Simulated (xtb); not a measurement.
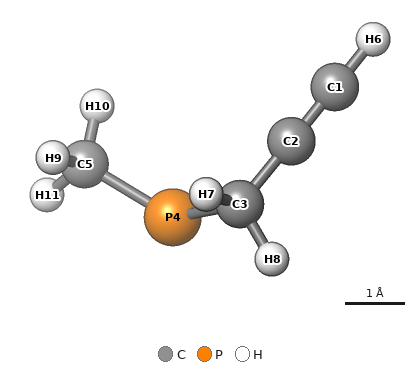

The structure as given in the input (ball-and-stick view, seen at a tilt; atoms are numbered from 1 in the order of the input).

# C₄H₆P (charge −1): frequency calculation

C₄H₆P, charge −1, SMILES C#CC[P-]C, computed with GFN-FF, ALPB solvent benzaldehyde (xtb 6.7.1).

The geometry was optimised with GFN-FF/ALPB(benzaldehyde).

### Input file (mol.xyz)
```
11

C     -1.842086     1.825768    -0.700360
C     -0.887410     1.113717    -0.967344
C      0.211425     0.260652    -1.252585
P      0.185223    -1.187491    -0.192382
C      0.811867    -1.273251     1.478990
H     -2.682739     2.453266    -0.466720
H      1.174398     0.776223    -1.109431
H      0.193324    -0.085798    -2.298565
H      1.780278    -0.765911     1.553872
H      0.112172    -0.797857     2.175505
H      0.943557    -2.319306     1.779021
```

Hardware: 1 thread of Intel Xeon (Granite Rapids), 64 GiB of memory available, shared host.

Command:
```bash
xtb mol.xyz --hess --gfnff --alpb benzaldehyde --chrg -1 > out.txt 2> xtb.err
```

### The program's output
```
* xtb version 6.7.1
   ID    Z sym.   atoms
    1    6 C      1-3, 5
    2   15 P      4
    3    1 H      6-11

           -------------------------------------------------
          |                Calculation Setup                |
           -------------------------------------------------

          program call               : xtb mol.xyz --hess --gfnff --alpb benzaldehyde --chrg -1
          coordinate file            : mol.xyz
          omp threads                :                     1

          ==================== Thresholds ====================
          CN  :   150.00000
          rep :   500.00000
          disp:  2500.00000
          HB1 :   250.00000
          HB2 :   450.00000

          Pauling EN used:
          Z : 1  EN :  2.20
          Z : 6  EN :  2.55
          Z :15  EN :  2.19
          electric field strengths (au): 0.000

           -------------------------------------------------
          |           Force Field Initialization            |
           -------------------------------------------------

          distances ...
          ----------------------------------------
          generating topology and atomic info file ...
          pair mat ...
          computing topology distances matrix with Floyd-Warshall algo ...
          making topology EEQ charges ...
          #fragments for EEQ constrain: 1
          ----------------------------------------
          generating topology and atomic info file ...
          pair mat ...
          computing topology distances matrix with Floyd-Warshall algo ...
          making topology EEQ charges ...
          #fragments for EEQ constrain: 1
          rings ...
          # BATM   46
          # H in HB   0

  atom   neighbors  erfCN metchar sp-hybrid imet pi  qest     coordinates
    1  C       2    1.92   0.00         1    0    1  -0.139   -3.481038    3.450201   -1.323489
    2  C       2    2.11   0.00         1    0    1  -0.127   -1.676962    2.104620   -1.828015
    3  C       4    3.49   0.00         3    0    0  -0.022    0.399535    0.492561   -2.367043
    4  P       2    2.12   0.03         2    0    0  -0.168    0.350021   -2.244033   -0.363549
    5  C       4    3.49   0.00         3    0    0  -0.033    1.534206   -2.406096    2.794886
    6  H       1    0.98   0.00         0    0    0  -0.077   -5.069642    4.636001   -0.881973
    7  H       1    0.97   0.01         0    0    0  -0.082    2.219291    1.466849   -2.096521
    8  H       1    0.97   0.01         0    0    0  -0.082    0.365329   -0.162135   -4.343658
    9  H       1    0.97   0.01         0    0    0  -0.090    3.364238   -1.447362    2.936393
   10  H       1    0.97   0.01         0    0    0  -0.090    0.211974   -1.507731    4.111109
   11  H       1    0.97   0.01         0    0    0  -0.090    1.783064   -4.382853    3.361862

          #atoms :   11
          #bonds :   10
          #angl  :   15
          #tors  :   6
          #nmol  :   1
          #optfrag :   1
           -------------------------------------------------
          |                   G F N - F F                   |
          |          A general generic force-field          |
          |                  Version 1.0.3                  |
           -------------------------------------------------
      * Solvation model:               ALPB
        Solvent                        benzaldehyde
        Parameter file                 internal GFN-FF/ALPB
        Dielectric constant                1.8220E+01
        Reference state                gsolv [1 M gas/solution]
        Free energy shift                  3.1206E-04 Eh       1.9582E-01 kcal/mol
        Temperature                        2.9815E+02 K
        Density                            1.0400E+00 kg/L
        Solvent mass                       1.0612E+02 g/mol
        Interaction kernel             P16
        Born radius scaling (c1)           1.9463E+00
        Born radii integrator          GBOBC
        Born offset                        0.0000E+00 a0       0.0000E+00 AA
        H-bond correction              true
        Ion screening                  false
        Surface tension                    1.0000E-05 Eh       1.5569E+01 dyn/cm
        Grid points                               230 per atom
          Number of HB bonds (bound hydrogen)     0
          Number of HB bonds (unbound hydrogen)   0
          Number of XB bonds                      0

 E+G (total)                   0 d,  0 h,  0 min,  0.000 sec
 distance/D3 list               ...        0 min,  0.000 sec (  0.460%)
 non bonded repulsion           ...        0 min,  0.000 sec (  6.300%)
 dCN                            ...        0 min,  0.000 sec (  2.062%)
 EEQ energy and q               ...        0 min,  0.000 sec (  7.217%)
 D3                             ...        0 min,  0.000 sec (  6.631%)
 EEQ gradient                   ...        0 min,  0.000 sec (  6.971%)
 bonds                          ...        0 min,  0.000 sec (  4.264%)
 bend and torsion               ...        0 min,  0.000 sec (  6.129%)
 bonded ATM                     ...        0 min,  0.000 sec (  3.425%)
 HB/XB (incl list setup)        ...        0 min,  0.000 sec (  4.198%)
 GBSA                           ...        0 min,  0.000 sec ( 53.742%)

         :::::::::::::::::::::::::::::::::::::::::::::::::::::
         ::                     SUMMARY                     ::
         :::::::::::::::::::::::::::::::::::::::::::::::::::::
         :: total energy              -2.953111512686 Eh    ::
         :: total w/o Gsolv           -2.883402851684 Eh    ::
         :: total w/o Gsasa/hb        -2.945757218341 Eh    ::
         :: gradient norm              0.000084106541 Eh/a0 ::
         ::.................................................::
         :: bond energy               -1.871687060767 Eh    ::
         :: angle energy               0.000440307608 Eh    ::
         :: torsion energy             0.000573128061 Eh    ::
         :: repulsion energy           0.093191662381 Eh    ::
         :: electrostat energy        -1.100850280524 Eh    ::
         :: dispersion energy         -0.005981893764 Eh    ::
         :: HB energy                  0.000000000000 Eh    ::
         :: XB energy                  0.000000000000 Eh    ::
         :: bonded atm energy          0.000911285321 Eh    ::
         :: external energy            0.000000000000 Eh    ::
         :: -> Gsolv                  -0.069708661002 Eh    ::
         ::    -> Gborn               -0.062354366658 Eh    ::
         ::    -> Gsasa               -0.007489352917 Eh    ::
         ::    -> Ghb                 -0.000177006214 Eh    ::
         ::    -> Gshift               0.000312064786 Eh    ::
         :: add. restraining           0.000000000000 Eh    ::
         :: total charge              -1.000000000000 e     ::
         :::::::::::::::::::::::::::::::::::::::::::::::::::::

           -------------------------------------------------
          |                Numerical Hessian                |
           -------------------------------------------------
step length          :   0.00500
SCC accuracy         :   0.30000
Hessian scale factor :   1.00000
frozen atoms in %    :   0.00000    0
RMS gradient         :   0.00008
estimated CPU  time      0.00 min

writing file <hessian>.

 projected vibrational frequencies (cm⁻¹)
eigval :       -0.00    -0.00    -0.00     0.00     0.00     0.00
eigval :      -33.95    20.48   119.40   145.29   273.13   352.04
eigval :      561.38   579.42   598.18   659.73   692.21   741.30
eigval :      745.86   882.47   956.90  1148.18  1238.91  1311.34
eigval :     1315.29  1320.87  2119.69  2912.50  2927.51  2950.34
eigval :     2962.88  2964.34  3402.32
           -------------------------------------------------
          |                Property Printout                |
           -------------------------------------------------
Molecule has no symmetry elements
It seems to be the C1 point group

molecular dipole:
                 x           y           z       tot (Debye)
 q only:        0.251      -0.046       0.056       0.664
           -------------------------------------------------
          |               Frequency Printout                |
           -------------------------------------------------
 projected vibrational frequencies (cm⁻¹)
eigval :       -0.00    -0.00    -0.00     0.00     0.00     0.00
eigval :      -33.95    20.48   119.40   145.29   273.13   352.04
eigval :      561.38   579.42   598.18   659.73   692.21   741.30
eigval :      745.86   882.47   956.90  1148.18  1238.91  1311.34
eigval :     1315.29  1320.87  2119.69  2912.50  2927.51  2950.34
eigval :     2962.88  2964.34  3402.32
 reduced masses (amu)
   1: 17.15   2: 15.44   3: 13.36   4: 13.48   5: 17.52   6: 14.47   7:  1.56   8: 12.42
   9: 14.37  10: 16.13  11:  7.52  12: 12.28  13: 10.65  14:  4.65  15:  6.71  16: 14.50
  17:  7.58  18:  3.14  19:  3.86  20:  7.52  21:  1.91  22:  6.57  23:  3.71  24:  1.54
  25:  1.54  26:  2.72  27: 11.18  28:  1.35  29:  1.62  30:  2.08  31:  2.13  32:  2.14
  33:  2.39
 IR intensities (km·mol⁻¹)
   1: 10.63   2:  7.39   3:  5.87   4:  0.41   5: 10.39   6:  1.63   7:  0.05   8:  1.95
   9:  1.23  10:  2.53  11:  3.33  12:  1.77  13:  1.00  14:  3.61  15:  5.55  16:  7.08
  17:  0.95  18:  0.17  19:  0.11  20:  0.82  21:  0.07  22:  5.55  23:  6.72  24:  2.03
  25:  3.25  26:  5.06  27: 14.75  28:161.85  29: 62.40  30: 32.94  31: 37.36  32: 34.48
  33:195.57
 Raman intensities (Ä⁴*amu⁻¹)
   1:  0.00   2:  0.00   3:  0.00   4:  0.00   5:  0.00   6:  0.00   7:  0.00   8:  0.00
   9:  0.00  10:  0.00  11:  0.00  12:  0.00  13:  0.00  14:  0.00  15:  0.00  16:  0.00
  17:  0.00  18:  0.00  19:  0.00  20:  0.00  21:  0.00  22:  0.00  23:  0.00  24:  0.00
  25:  0.00  26:  0.00  27:  0.00  28:  0.00  29:  0.00  30:  0.00  31:  0.00  32:  0.00
  33:  0.00
 output can be read by thermo (or use thermo option).
 writing <g98.out> molden fake output.
 recommended (thermochemical) frequency scaling factor: 1.0
           -------------------------------------------------
          |             Thermodynamic Functions             |
           -------------------------------------------------

c1  symmetry found (for desy threshold:  0.10E+00) used in thermo

          ...................................................
          :                      SETUP                      :
          :.................................................:
          :  # frequencies                          26      :
          :  # imaginary freq.                       1      :
          :  linear?                             false      :
          :  only rotor calc.                    false      :
          :  symmetry                               c1      :
          :  rotational number                       1      :
          :  scaling factor                  1.0300000      :
          :  rotor cutoff                   50.0000000 cm⁻¹ :
          :  imag. cutoff                  -20.0000000 cm⁻¹ :
          :.................................................:

    mode    ω/cm⁻¹     T·S(HO)/kcal·mol⁻¹    T·S(FR)/kcal·mol⁻¹   T·S(vib)
   ------------------------------------------------------------------------
       1     21.10    -1.94632 (  3.07%)    -1.31086 ( 96.93%)    -1.33039
       2    122.98    -0.91026 ( 97.34%)    -0.78972 (  2.66%)    -0.90705
       3    149.65    -0.79806 ( 98.77%)    -0.73161 (  1.23%)    -0.79724
       4    281.33    -0.45485 ( 99.90%)    -0.54470 (  0.10%)    -0.45494
   ------------------------------------------------------------------------

   temp. (K)  partition function   enthalpy   heat capacity  entropy
                                   cal/mol     cal/K/mol   cal/K/mol   J/K/mol
 298.15  VIB   101.                 2550.471     15.918     15.653
         ROT  0.139E+06              888.752      2.981     26.511
         INT  0.141E+08             3439.224     18.898     42.164
         TR   0.759E+27             1481.254      4.968     39.218
         TOT                        4920.4776    23.8666    81.3821   340.5026

       T/K    H(0)-H(T)+PV         H(T)/Eh          T*S/Eh         G(T)/Eh
   ------------------------------------------------------------------------
    298.15    0.784128E-02    0.873926E-01    0.386673E-01    0.487253E-01
   ------------------------------------------------------------------------

         :::::::::::::::::::::::::::::::::::::::::::::::::::::
         ::                  THERMODYNAMIC                  ::
         :::::::::::::::::::::::::::::::::::::::::::::::::::::
         :: total free energy          -2.904386169963 Eh   ::
         ::.................................................::
         :: total energy               -2.953111512956 Eh   ::
         :: zero point energy           0.079551314369 Eh   ::
         :: G(RRHO) w/o ZPVE           -0.030825971376 Eh   ::
         :: G(RRHO) contrib.            0.048725342993 Eh   ::
         :::::::::::::::::::::::::::::::::::::::::::::::::::::
imag cut-off (cm-1) :    5.00
 found            1  significant imaginary frequency
 writing imag mode distorted coords to xtbhess.xyz
 for further optimization.

           -------------------------------------------------
          | TOTAL ENERGY               -2.953111512956 Eh   |
          | TOTAL ENTHALPY             -2.865718918490 Eh   |
          | TOTAL FREE ENERGY          -2.904386169963 Eh   |
          | GRADIENT NORM               0.000084105235 Eh/α |
           -------------------------------------------------
########################################################################
[WARNING] Runtime exception occurred
-1- gfnff_setup: Could not read topology file.
########################################################################

------------------------------------------------------------------------
------------------------------------------------------------------------
 total:
 *  cpu-time:     0 d,  0 h,  0 min,  0.009 sec
 * ratio c/w:     1.000 speedup
 SCF:
 *  cpu-time:     0 d,  0 h,  0 min,  0.000 sec
 * ratio c/w:     0.998 speedup
 analytical hessian:
 *  cpu-time:     0 d,  0 h,  0 min,  0.006 sec
 * ratio c/w:     1.000 speedup
```

### File vibspectrum
```
$vibrational spectrum
#  mode     symmetry     wave number   IR intensity    selection rules
#                         cm**(-1)      (km*mol⁻¹)        IR
     1                      -0.00         0.00000          -
     2                      -0.00         0.00000          -
     3                      -0.00         0.00000          -
     4                       0.00         0.00000          -
     5                       0.00         0.00000          -
     6                       0.00         0.00000          -
     7        a            -33.95         0.04964         YES
     8        a             20.48         1.95384         YES
     9        a            119.40         1.23024         YES
    10        a            145.29         2.52622         YES
    11        a            273.13         3.33359         YES
    12        a            352.04         1.77009         YES
    13        a            561.38         1.00172         YES
    14        a            579.42         3.61318         YES
    15        a            598.18         5.54669         YES
    16        a            659.73         7.07634         YES
    17        a            692.21         0.94896         YES
    18        a            741.30         0.16531         YES
    19        a            745.86         0.11129         YES
    20        a            882.47         0.82085         YES
    21        a            956.90         0.06853         YES
    22        a           1148.18         5.55235         YES
    23        a           1238.91         6.72439         YES
    24        a           1311.34         2.03068         YES
    25        a           1315.29         3.24771         YES
    26        a           1320.87         5.05587         YES
    27        a           2119.69        14.75420         YES
    28        a           2912.50       161.85367         YES
    29        a           2927.51        62.39857         YES
    30        a           2950.34        32.94099         YES
    31        a           2962.88        37.35593         YES
    32        a           2964.34        34.48384         YES
    33        a           3402.32       195.57387         YES
$end
```

### Standard error
```
normal termination of xtb
```

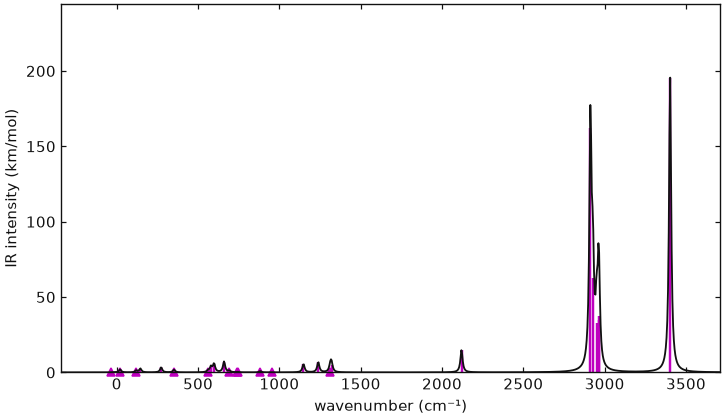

Harmonic infrared spectrum, unscaled: sticks (degenerate modes added up, dark ones marked on the axis) with a Lorentzian envelope of 16 cm⁻¹ full width, scaled to the tallest stick; imaginary modes are drawn at negative wavenumbers. 27 modes from 34i to 3402 cm⁻¹, 1 imaginary beyond 8i (34i cm⁻¹): not a clean minimum; so soft a mode can be a shallow saddle, an incomplete relaxation or noise of the force constants. The strongest line is at 3402 cm⁻¹ (196 km/mol).

### Summary

```csv
quantity,value
outcome,converged
total energy,−2.953112 hartree
dispersion energy,−0.005982 hartree
solvation energy,−0.069709 hartree
zero-point energy,0.079551 hartree
"wavenumbers, lowest and highest",34i and 3402 cm⁻¹
peak memory,0.073 GiB
```
